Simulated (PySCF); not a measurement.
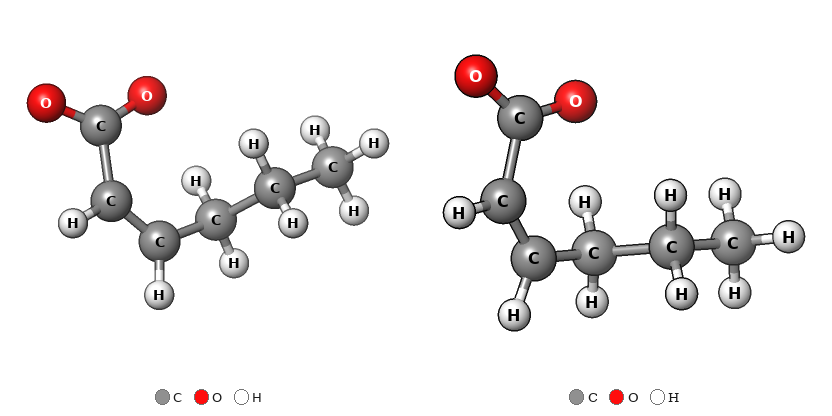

Two views of one molecule.

State: charge −1, singlet. The computed structure is the end point of a PBE0-D3(BJ)/def2-SVP optimisation. No frequency run is at hand to confirm it as a minimum.

Which formula does it have?

Answer. C₆H₉O₂⁻, 17 atoms: 6 carbon, 9 hydrogen and 2 oxygen.

Give a SMILES string for it.

Answer. CCC/C=C\C(=O)[O-]

Count the bonded pairs by element.

Answer. 9 C–H, 5 C–C, 2 C–O.

Describe its rings.

Answer. It has no ring.

Which point group does it belong to?

Answer. C1.

More results for the same structure follow; atom numbers are the same in all pictures, views and colours differ.

### Geometry

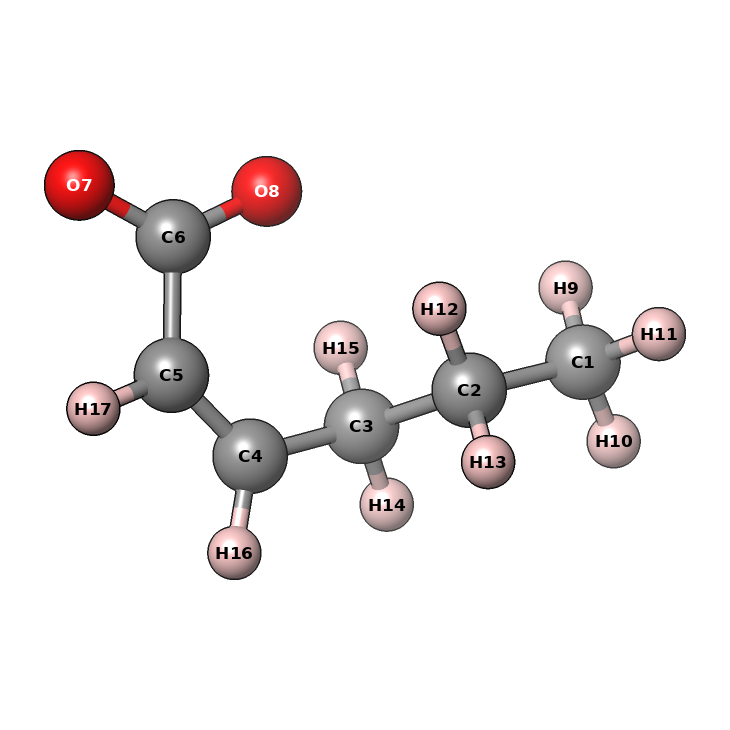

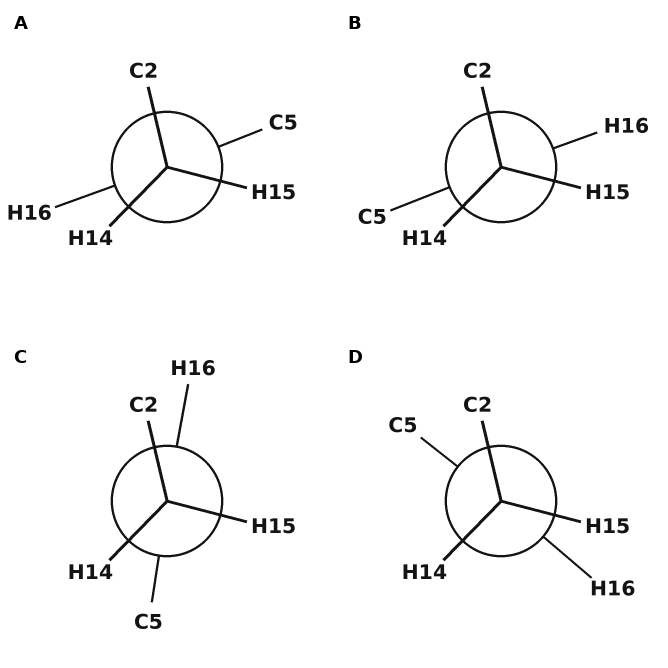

Distant atoms are faded towards the background colour. Bonds that would overlap in a projection are set slightly apart. No frequency run is at hand to confirm it as a minimum.

Which Newman projection shows the view along C3–C4, with C3 in front?

Answer. A. The torsion angle C2–C3–C4–C5 is 82°, about perpendicular.

### NMR shielding

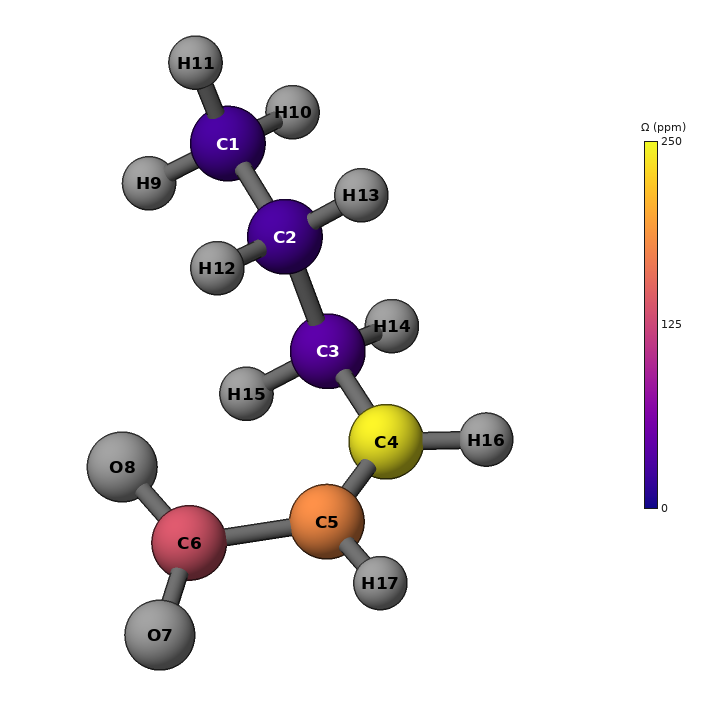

The C atoms are coloured by the span of their shielding tensor. No frequency run is at hand to confirm it as a minimum. Properties computed with GIAO PBE0/pcSseg-1 NMR shielding, non-relativistic, IEF-PCM dimethylsulfoxide (PySCF 2.14.0). Principal shieldings σ11 ≤ σ22 ≤ σ33, span Ω = σ33 − σ11, skew κ = 3(σiso − σ22)/Ω.

Which C atom has the most anisotropic shielding?

Answer. C4, with a span of 242 ppm.

Give the shielding tensors of the C atoms.

```
atom    σ11    σ22    σ33   σiso      Ω      κ
  C1  156.3  161.8  186.5  168.2   30.2   0.63
  C2  140.4  162.4  171.0  157.9   30.6  −0.44
  C3  125.9  157.6  166.0  149.8   40.1  −0.58
  C4  −89.0   43.0  153.4   35.8  242.5  −0.09
  C5  −60.7   63.3  120.2   40.9  180.9  −0.37
  C6  −71.7   37.7   67.4   11.1  139.1  −0.57
```

Shieldings and span in ppm.

### Levels of theory compared

No frequency run is at hand to confirm it as a minimum. Program: PySCF 2.14.0.

At this fixed geometry, give HOMO energy (eV) at these levels: B3LYP/def2-SVPD; B3LYP/def2-SVPD in cyclohexane (IEF-PCM); B3LYP/def2-SVPD in dimethylsulfoxide (IEF-PCM); PBE0/pcSseg-1 in cyclohexane (IEF-PCM); PBE0/pcSseg-1 in dimethylsulfoxide (IEF-PCM).

| level | HOMO energy (eV) |
| --- | --- |
| B3LYP/def2-SVPD | −1.45 |
| B3LYP/def2-SVPD in cyclohexane (IEF-PCM) | −3.81 |
| B3LYP/def2-SVPD in dimethylsulfoxide (IEF-PCM) | −6.22 |
| PBE0/pcSseg-1 in cyclohexane (IEF-PCM) | −3.72 |
| PBE0/pcSseg-1 in dimethylsulfoxide (IEF-PCM) | −6.16 |

### Bond orders

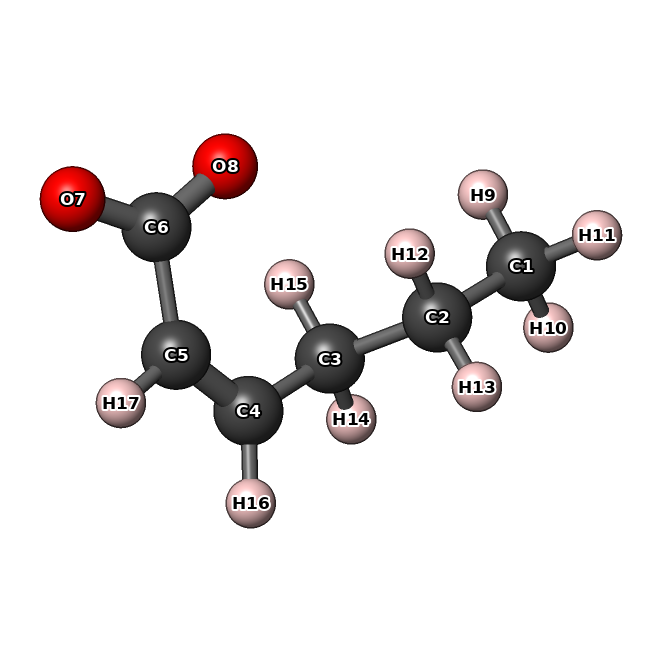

The thickness of each stick grows with its Mayer bond order. No frequency run is at hand to confirm it as a minimum. Level of theory: PBE0/pcSseg-1 in cyclohexane (IEF-PCM) (PySCF 2.14.0).

Which bond between heavy atoms has the lowest Mayer bond order?

Answer. C5–C6, 0.92, at 1.535 Å.

List the Mayer bond orders of C1–C2, C2–C3, C3–C4, C4–C5, C5–C6, C6–O7, C6–O8 (bonds between heavy atoms, one of each equivalent set).

```
 bond  Mayer order  length (Å)
C1–C2         1.06       1.520
C2–C3         1.01       1.528
C3–C4         1.05       1.503
C4–C5         1.88       1.342
C5–C6         0.92       1.535
C6–O7         1.72       1.245
C6–O8         1.69       1.255
```

Wall time of the runs with 17 atoms in the input: PBE0/pcSseg-1 NMR shielding (2 runs), 56 to 68 s each; TDDFT B3LYP/def2-SVPD (3 runs), 87 s to 2 min each; PBE0-D3(BJ)/def2-SVP geometry optimisation, 13 min. They ran on one thread (processor not recorded). The times give a sense of scale, and aren't a controlled comparison.
